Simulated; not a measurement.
# Work function of F/Pd(100)

A slab of F/Pd(100) between vacuum on both sides (PBE-D3(BJ), 6 × 6 k-points in the plane). The curve is the electrostatic potential energy of an electron, averaged over planes parallel to the surface; zero is the Fermi level.

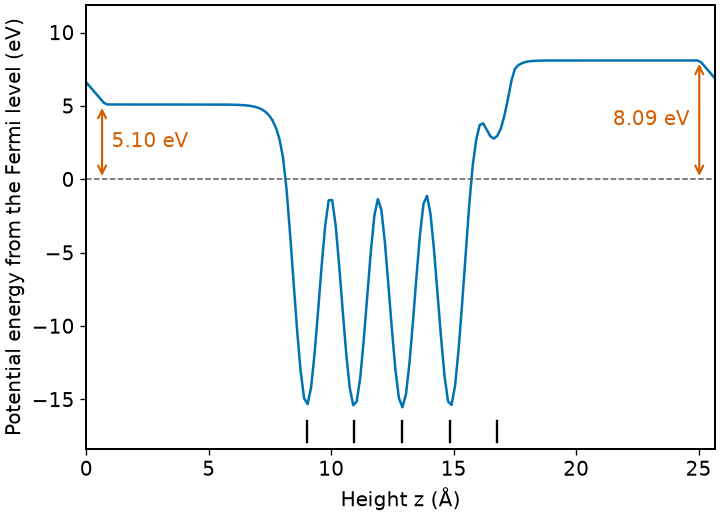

Away from the slab the potential is flat, and its height above the Fermi level is the work function: 8.09 eV on the upper face and 5.10 eV on the lower one. The difference of 2.99 eV is the step that the slab's dipole makes between its two sides. The kink at the cell's edge is the counter-step of the dipole correction. The ticks at the foot mark the five atomic layers, the adsorbate among them, 7.8 Å from the first to the last. There is one F atom to 15.1 Å² of surface. F sits on the upper face alone, on top of metal atoms; whether it would rather sit elsewhere isn't told here. The lower face is bare. Near the atoms the curve depends on how their cores are smoothed; only its flat parts count here. With so few layers the work function can still change by about a tenth of an eV as the slab grows.

Unless a measurement is named, the values are calculated.

Measured cost: 3.6 min on 4 threads of Arm Neoverse V1, shared host (relaxation of atoms and DOS, PBE-D3(BJ), Pd8F, 18 atoms, k-mesh 6×6×1, cutoff 420 eV).
